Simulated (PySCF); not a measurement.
## Run report: CH₆N₂Si, geometry relaxation

System: CH₆N₂Si, SMILES N#C[SiH3].N.
Method: PBE0-D3(BJ)/def2-SVPD geometry optimisation, gas phase (PySCF 2.14.0).

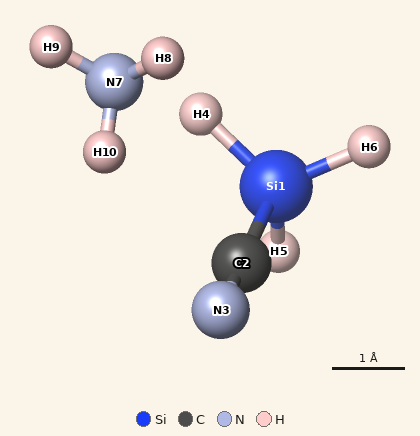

*The starting structure (ball-and-stick view, seen at a tilt; atoms are numbered from 1 in the order of the input).*

The input
```
{"job": {"xc": "PBE0", "basis": "def2-SVPD", "d3": "d3bj", "grid": 2, "kind": "geom", "shake": 0.01}, "charge": 0, "multiplicity": 1, "parts": [{"atoms": "0-5", "charge": 0, "multiplicity": 1}, {"atoms": "6-9", "charge": 0, "multiplicity": 1}]}
Si     0.006617     0.206899     0.466660
C     -0.289367    -0.672625    -1.153496
N     -0.476769    -1.225863    -2.147414
H     -1.136682     1.088229     0.682105
H      1.229990     0.975102     0.270914
H      0.146249    -0.813304     1.466305
N     -3.378739     0.012695    -0.640831
H     -3.598787    -0.899774    -0.286514
H     -4.265147     0.482020    -0.841774
H     -2.891655    -0.124730    -1.502185
```

The first line tells a small driver script what to run in PySCF; the rest is the geometry in Å.

Run on 1 CPU thread, shared host.

Launched with:
```bash
OMP_NUM_THREADS=1 python <driver script> task.json out
```

What the program printed
```
step   0  E = -440.19600779  max force = 0.017713
step   1  E = -440.19883905  max force = 0.001865
step   2  E = -440.19890368  max force = 0.000452
step   3  E = -440.19900339  max force = 0.001385
step   4  E = -440.19928906  max force = 0.004156
step   5  E = -440.19929693  max force = 0.011403
step   6  E = -440.20006205  max force = 0.005187
step   7  E = -440.20055925  max force = 0.003985
step   8  E = -440.20085456  max force = 0.003395
step   9  E = -440.20196928  max force = 0.002731
step  10  E = -440.20213131  max force = 0.002128
step  11  E = -440.20246545  max force = 0.001932
step  12  E = -440.20266371  max force = 0.001057
step  13  E = -440.20269037  max force = 0.000543
step  14  E = -440.20270335  max force = 0.000369
optimisation converged
```

Trajectory as extended XYZ (Å, eV, eV/Å), 15 frames, from step=0 to step=14
```
10
Properties=species:S:1:pos:R:3:forces:R:3 step=0 energy=-11978.34349
Si    0.0066    0.2069    0.4667   -0.3134   0.3099  -0.9108
C    -0.2894   -0.6726   -1.1535    0.1663   0.3153   0.6969
N    -0.4768   -1.2259   -2.1474   -0.1590  -0.3484  -0.6779
H    -1.1367    1.0882    0.6821   -0.3272   0.2518   0.1565
H     1.2300    0.9751    0.2709    0.5702   0.2498   0.0033
H     0.1462   -0.8133    1.4663    0.1154  -0.7249   0.7702
N    -3.3787    0.0127   -0.6408   -0.5351   0.7077   0.4625
H    -3.5988   -0.8998   -0.2865   -0.1667  -0.5358   0.2138
H    -4.2652    0.4820   -0.8418    0.3252  -0.1497   0.0399
H    -2.8917   -0.1247   -1.5022    0.3245  -0.0755  -0.7545
10
Properties=species:S:1:pos:R:3:forces:R:3 step=1 energy=-11978.42053
Si    0.0395    0.3119    0.4749   -0.0175   0.0152  -0.0391
C    -0.2695   -0.5805   -1.1315    0.0056   0.0108  -0.0477
N    -0.4699   -1.1348   -2.1296   -0.0005   0.0204   0.0323
H    -1.0966    1.2254    0.7328    0.0127   0.0388  -0.0183
H     1.3293    1.0363    0.3188    0.0035   0.0115  -0.0140
H     0.1622   -0.7316    1.5197   -0.0135  -0.0709   0.0774
N    -3.3958   -0.0973   -0.6704    0.0959  -0.0708   0.0061
H    -3.6760   -1.0172   -0.3414   -0.0190   0.0111  -0.0060
H    -4.2429    0.4422   -0.8126   -0.0520   0.0277   0.0009
H    -2.9630   -0.2364   -1.5803   -0.0153   0.0062   0.0084
10
Properties=species:S:1:pos:R:3:forces:R:3 step=2 energy=-11978.42229
Si    0.0372    0.3140    0.4749   -0.0094  -0.0149   0.0044
C    -0.2711   -0.5724   -1.1350    0.0064   0.0115  -0.0076
N    -0.4720   -1.1238   -2.1342   -0.0030   0.0053  -0.0013
H    -1.0924    1.2378    0.7266    0.0135   0.0233  -0.0092
H     1.3288    1.0357    0.3162    0.0055  -0.0034   0.0025
H     0.1526   -0.7327    1.5251   -0.0214   0.0035  -0.0007
N    -3.3909   -0.1050   -0.6681    0.0144  -0.0093   0.0076
H    -3.6782   -1.0237   -0.3430   -0.0105  -0.0122  -0.0041
H    -4.2370    0.4403   -0.8054    0.0082   0.0011   0.0121
H    -2.9637   -0.2414   -1.5806   -0.0036  -0.0048  -0.0037
10
Properties=species:S:1:pos:R:3:forces:R:3 step=3 energy=-11978.42501
Si    0.0305    0.3233    0.4713   -0.0010  -0.0269   0.0328
C    -0.2747   -0.5507   -1.1458    0.0023   0.0084   0.0314
N    -0.4753   -1.0963   -2.1479   -0.0007  -0.0076  -0.0346
H    -1.0820    1.2712    0.7118    0.0080   0.0041  -0.0004
H     1.3307    1.0317    0.3174    0.0100  -0.0250   0.0234
H     0.1217   -0.7281    1.5260   -0.0263   0.0706  -0.0712
N    -3.3797   -0.1266   -0.6603   -0.0709   0.0462   0.0083
H    -3.6841   -1.0437   -0.3469    0.0045  -0.0320  -0.0036
H    -4.2194    0.4347   -0.7834    0.0635  -0.0202   0.0243
H    -2.9651   -0.2560   -1.5793    0.0106  -0.0175  -0.0104
10
Properties=species:S:1:pos:R:3:forces:R:3 step=4 energy=-11978.43278
Si    0.0044    0.3601    0.4523    0.0088  -0.0464   0.0773
C    -0.2829   -0.4777   -1.1865   -0.0132   0.0032   0.0975
N    -0.4768   -1.0067   -2.1983    0.0114  -0.0261  -0.0974
H    -1.0498    1.3806    0.6606   -0.0143  -0.0308   0.0079
H     1.3383    1.0139    0.3326    0.0141  -0.0695   0.0637
H     0.0072   -0.7026    1.5112   -0.0205   0.1870  -0.1903
N    -3.3461   -0.2006   -0.6316   -0.2137   0.1522   0.0211
H    -3.7027   -1.1111   -0.3571    0.0318  -0.0623  -0.0014
H    -4.1581    0.4133   -0.7049    0.1618  -0.0705   0.0396
H    -2.9678   -0.3043   -1.5691    0.0337  -0.0368  -0.0179
10
Properties=species:S:1:pos:R:3:forces:R:3 step=5 energy=-11978.43299
Si   -0.1132    0.5051    0.3634    0.0980  -0.2349   0.2756
C    -0.2949   -0.2152   -1.3430   -0.1176   0.0186   0.2441
N    -0.4355   -0.6917   -2.3878    0.0351  -0.0505  -0.2602
H    -0.9174    1.7470    0.4817   -0.1931  -0.1045  -0.0268
H     1.3192    0.9323    0.4047   -0.0319  -0.1598   0.1508
H    -0.4478   -0.5570    1.3980    0.1560   0.4690  -0.4586
N    -3.2352   -0.4763   -0.5295   -0.4555   0.5863   0.1520
H    -3.7745   -1.3232   -0.3775    0.0930  -0.1537   0.0102
H    -3.9091    0.2911   -0.4090    0.3529  -0.2805  -0.0274
H    -2.9694   -0.4629   -1.5100    0.0630  -0.0899  -0.0598
10
Properties=species:S:1:pos:R:3:forces:R:3 step=6 energy=-11978.45381
Si   -0.0551    0.4266    0.4058   -0.0236  -0.0417   0.1016
C    -0.2919   -0.3445   -1.2724   -0.0247  -0.0209   0.1278
N    -0.4594   -0.8400   -2.3054    0.0272  -0.0222  -0.1402
H    -1.0049    1.5568    0.5559   -0.0419  -0.0632   0.0068
H     1.3354    0.9679    0.3819   -0.0046  -0.1052   0.0901
H    -0.2262   -0.6404    1.4512    0.0266   0.2461  -0.2571
N    -3.2860   -0.3310   -0.5743   -0.2668   0.2293   0.0583
H    -3.7267   -1.2208   -0.3589    0.0617  -0.0651   0.0088
H    -4.0357    0.3637   -0.5559    0.2017  -0.1126   0.0253
H    -2.9646   -0.3871   -1.5369    0.0444  -0.0445  -0.0214
10
Properties=species:S:1:pos:R:3:forces:R:3 step=7 energy=-11978.46734
Si   -0.0845    0.4401    0.3849   -0.0420  -0.0065   0.0733
C    -0.2924   -0.3078   -1.3075   -0.0183  -0.0350   0.0996
N    -0.4422   -0.7880   -2.3505    0.0258  -0.0096  -0.1168
H    -1.0118    1.5921    0.5150   -0.0314  -0.0586   0.0064
H     1.3195    0.9452    0.4088   -0.0117  -0.0905   0.0751
H    -0.3089   -0.6245    1.4154    0.0268   0.1865  -0.2049
N    -3.2637   -0.3599   -0.5516   -0.2021   0.1825   0.0480
H    -3.7191   -1.2444   -0.3433    0.0620  -0.0444   0.0170
H    -3.9955    0.3509   -0.5112    0.1570  -0.0897   0.0171
H    -2.9560   -0.4089   -1.5193    0.0339  -0.0347  -0.0147
10
Properties=species:S:1:pos:R:3:forces:R:3 step=8 energy=-11978.47538
Si   -0.2964    0.5052    0.2427    0.1061   0.0188   0.0321
C    -0.2854   -0.1230   -1.5108   -0.0073  -0.0451  -0.0779
N    -0.3001   -0.5134   -2.6024   -0.0018   0.0321   0.0541
H    -1.0893    1.7593    0.2815   -0.0298   0.0059  -0.0166
H     1.1315    0.7894    0.5675    0.0104   0.0819  -0.0568
H    -0.8044   -0.5365    1.1431   -0.0090  -0.1746   0.1682
N    -3.1156   -0.4926   -0.4151    0.0466  -0.0826  -0.1728
H    -3.6245   -1.3492   -0.2076    0.0759   0.0621   0.0679
H    -3.7504    0.2822   -0.2648   -0.1331   0.0894  -0.0065
H    -2.8944   -0.5187   -1.4082   -0.0581   0.0120   0.0081
10
Properties=species:S:1:pos:R:3:forces:R:3 step=9 energy=-11978.50571
Si   -0.2070    0.4504    0.3099   -0.0686   0.0872  -0.0975
C    -0.2849   -0.2321   -1.4231    0.0253  -0.0325  -0.0352
N    -0.3502   -0.6523   -2.5015    0.0029   0.0248   0.0365
H    -1.1012    1.6319    0.3838    0.0348   0.0165   0.0078
H     1.2131    0.8536    0.5144    0.0109   0.0266  -0.0171
H    -0.5649   -0.6120    1.2666   -0.0594  -0.1404   0.0936
N    -3.1833   -0.3903   -0.4834    0.1279  -0.1026  -0.0272
H    -3.6244   -1.2725   -0.2354    0.0300   0.0483   0.0376
H    -3.8852    0.3364   -0.3979   -0.0701   0.0522  -0.0020
H    -2.9247   -0.4574   -1.4648   -0.0338   0.0200   0.0036
10
Properties=species:S:1:pos:R:3:forces:R:3 step=10 energy=-11978.51012
Si   -0.2277    0.4495    0.3026   -0.0535   0.0440  -0.0608
C    -0.2862   -0.2266   -1.4335    0.0200  -0.0194  -0.0410
N    -0.3386   -0.6406   -2.5150    0.0015   0.0192   0.0353
H    -1.1113    1.6387    0.3745    0.0258   0.0162   0.0035
H     1.1935    0.8439    0.5225    0.0019   0.0231  -0.0151
H    -0.6001   -0.6176    1.2517   -0.0430  -0.1028   0.0723
N    -3.1675   -0.3903   -0.4800    0.1094  -0.0835  -0.0302
H    -3.6019   -1.2715   -0.2178    0.0317   0.0401   0.0364
H    -3.8700    0.3351   -0.3864   -0.0638   0.0487   0.0015
H    -2.9280   -0.4625   -1.4658   -0.0301   0.0144  -0.0020
10
Properties=species:S:1:pos:R:3:forces:R:3 step=11 energy=-11978.51921
Si   -0.3811    0.4180    0.2556   -0.0221  -0.0993   0.0509
C    -0.2975   -0.2113   -1.4978    0.0142   0.0540  -0.0479
N    -0.2536   -0.5792   -2.5961   -0.0112  -0.0193   0.0255
H    -1.2120    1.6432    0.3153    0.0173   0.0371  -0.0023
H     1.0348    0.7699    0.5809    0.0043   0.0205  -0.0114
H    -0.8232   -0.6752    1.1521    0.0619   0.0061   0.0580
N    -3.0565   -0.3560   -0.4719   -0.0349  -0.0228  -0.0771
H    -3.3975   -1.2305   -0.0821    0.0207   0.0092   0.0151
H    -3.7775    0.3442   -0.3258   -0.0254   0.0209   0.0103
H    -2.9612   -0.4921   -1.4749   -0.0249  -0.0062  -0.0211
10
Properties=species:S:1:pos:R:3:forces:R:3 step=12 energy=-11978.52461
Si   -0.3301    0.4203    0.2842    0.0056  -0.0544   0.0155
C    -0.2969   -0.2258   -1.4648   -0.0077   0.0328  -0.0045
N    -0.2860   -0.6121   -2.5575    0.0003  -0.0126   0.0029
H    -1.1719    1.6384    0.3565   -0.0069  -0.0007  -0.0025
H     1.0902    0.7985    0.5550   -0.0060  -0.0074   0.0120
H    -0.7305   -0.6684    1.2112    0.0103   0.0412  -0.0191
N    -3.0934   -0.3559   -0.4943   -0.0210   0.0131   0.0037
H    -3.4475   -1.2330   -0.1225    0.0210   0.0042   0.0038
H    -3.8175    0.3445   -0.3582    0.0137  -0.0073   0.0025
H    -2.9726   -0.4805   -1.4960   -0.0092  -0.0090  -0.0144
10
Properties=species:S:1:pos:R:3:forces:R:3 step=13 energy=-11978.52534
Si   -0.3439    0.4146    0.2818    0.0083  -0.0267   0.0033
C    -0.2982   -0.2247   -1.4695   -0.0034   0.0279  -0.0025
N    -0.2785   -0.6072   -2.5633   -0.0005  -0.0124   0.0034
H    -1.1825    1.6349    0.3534   -0.0016   0.0019   0.0010
H     1.0752    0.7898    0.5641   -0.0017  -0.0069   0.0081
H    -0.7476   -0.6744    1.2053    0.0029   0.0222  -0.0087
N    -3.0839   -0.3493   -0.4988   -0.0158   0.0076   0.0011
H    -3.4196   -1.2251   -0.1081    0.0101  -0.0011   0.0008
H    -3.8109    0.3462   -0.3543    0.0097  -0.0062   0.0019
H    -2.9830   -0.4847   -1.5013   -0.0079  -0.0064  -0.0084
10
Properties=species:S:1:pos:R:3:forces:R:3 step=14 energy=-11978.52569
Si   -0.3534    0.4146    0.2799    0.0097  -0.0044  -0.0021
C    -0.2986   -0.2155   -1.4742   -0.0024   0.0145   0.0056
N    -0.2730   -0.5968   -2.5683    0.0012  -0.0090  -0.0023
H    -1.1828    1.6415    0.3512   -0.0046  -0.0032   0.0019
H     1.0656    0.7808    0.5746    0.0018  -0.0060   0.0043
H    -0.7675   -0.6726    1.1999    0.0026   0.0096  -0.0054
N    -3.0764   -0.3507   -0.5045   -0.0152   0.0190   0.0031
H    -3.3969   -1.2250   -0.0982    0.0027  -0.0058  -0.0009
H    -3.8021    0.3431   -0.3460    0.0077  -0.0118  -0.0029
H    -2.9992   -0.4929   -1.5082   -0.0037  -0.0030  -0.0013
```

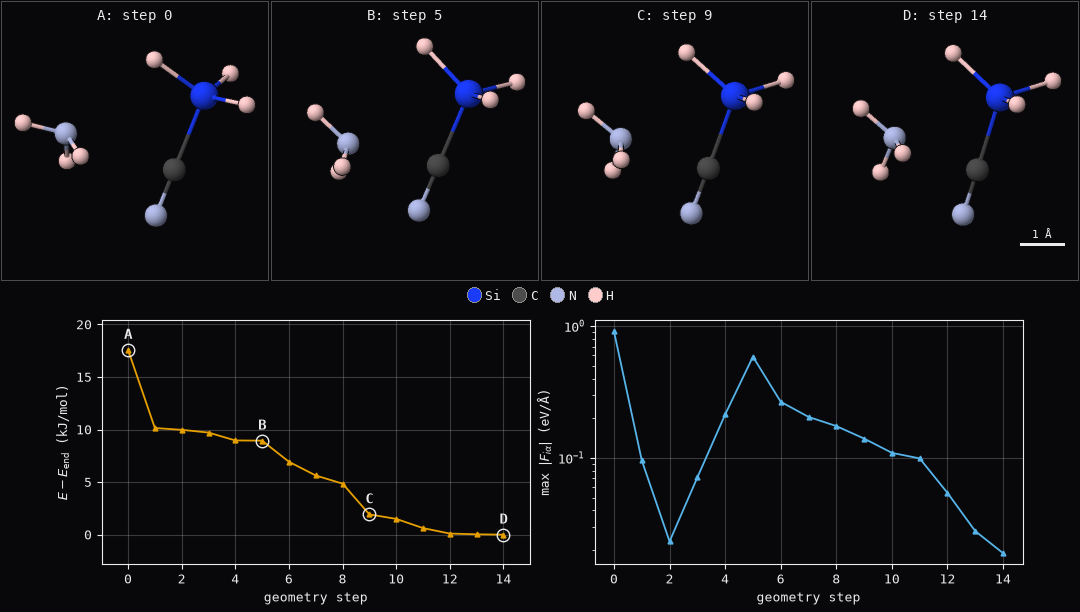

*Frames of the relaxation (ball-and-stick view, seen at a tilt) above the curves, on which the letters mark them (steps are counted from 0).*

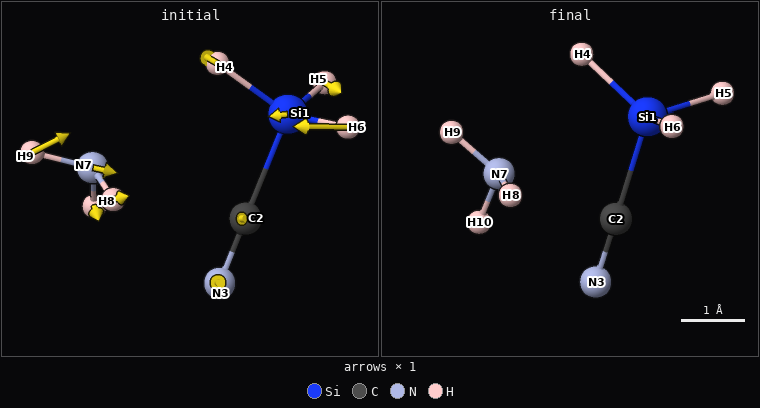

*Before (left) and after (right) the relaxation, at one scale (ball-and-stick view, seen at a tilt). The yellow arrows give the displacements, at true length.*

The atom that moves furthest after the best rigid fit is H6 (1.00 Å). By element the largest moves are H 1.00 Å, N 0.44 Å, Si 0.33 Å, C 0.29 Å. Among the contacts that change: Si1–H6 1.435 → 1.483 Å, Si1–H5 1.458 → 1.495 Å, Si1–H4 1.460 → 1.483 Å, N7–H10 0.999 → 1.017 Å. Among the angles that change: H5–Si1–H6 112.7° → 108.8°, C2–Si1–H4 106.8° → 110.0°, H4–Si1–H5 111.0° → 108.6°. The energy falls by 17.6 kJ/mol in 14 geometry steps. The largest force component goes from 0.91 to 0.019 eV/Å. (Atoms are counted from 1 in the order of the input.)

Key numbers

| quantity | value |
| --- | --- |
| outcome | converged |
| total energy | −440.202703 hartree |
| dipole moment | 3.82 D |
| point group | C1 |
| wall time | 72 s |
| peak memory | 0.54 GiB |

Hardware: one thread of Arm Neoverse V2. The machine was shared with other jobs.
